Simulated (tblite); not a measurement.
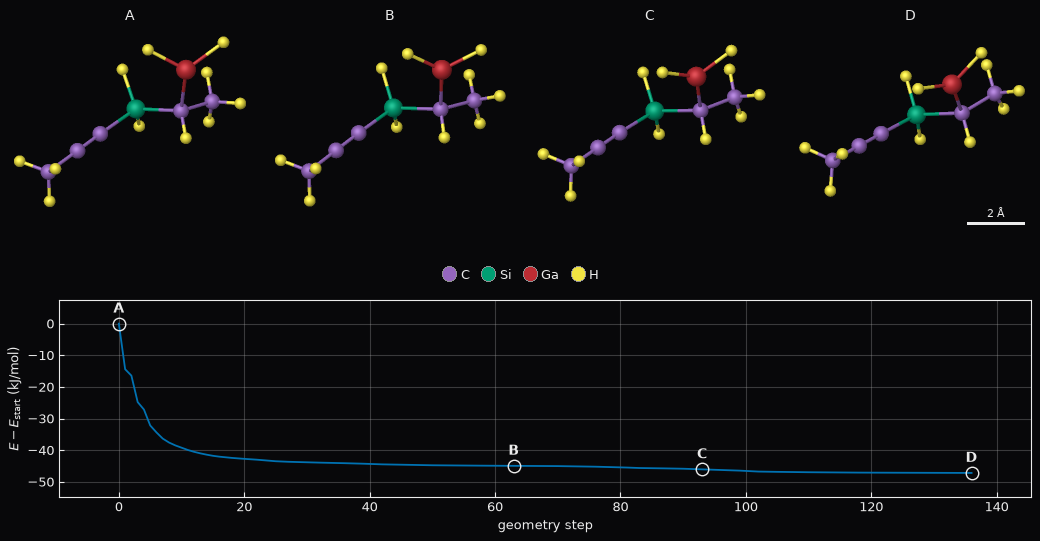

Frames of a relaxation of C₅H₁₁GaSi, marked on the history of the run. Style: ball-and-stick. Shown from a free direction.

These are results of GFN2-xTB geometry optimisation, gas phase (tblite 0.8.0), not measurements. 

What happens along the run?

Answer. The largest move after the best rigid fit is that of an H atom, 1.54 Å. By element the largest moves are H 1.54 Å, Ga 0.73 Å, C 0.48 Å, Si 0.43 Å. Some distances before and after: C–Ga 2.157 → 2.042 Å, C–Si 1.842 → 1.907 Å, Ga–H 1.663 → 1.600 Å, C–C 1.483 → 1.445 Å. Bond angles that change, for instance: C–Ga–H 113.3° → 129.0°, Si–C–C 107.3° → 114.3°, C–Ga–H 124.3° → 118.3°. Among other motions, groups turn about C–Si by about 25°. After 136 geometry steps the energy has fallen by 47.2 kJ/mol. The run took 1.8 s on 1 thread of Arm Neoverse N1, with other jobs on the host. From step 0 to 63: an H atom moves most (0.43 Å), energy −44.9 kJ/mol. From step 63 to 93: an H atom moves most (0.72 Å), energy −1.13 kJ/mol. From step 93 to 136: an H atom moves most (0.60 Å), energy −1.13 kJ/mol.

```csv
step,"E − E(0), kJ/mol"
0,0.00
1,-14.40
2,-16.44
3,-24.79
4,-27.15
5,-32.18
6,-34.39
7,-36.34
8,-37.58
9,-38.48
10,-39.22
17,-42.25
23,-43.17
30,-43.81
37,-44.16
43,-44.52
50,-44.76
56,-44.88
63,-44.93
70,-45.03
76,-45.21
83,-45.63
90,-45.86
96,-46.21
103,-46.79
109,-46.95
116,-47.07
123,-47.13
129,-47.16
136,-47.19
```
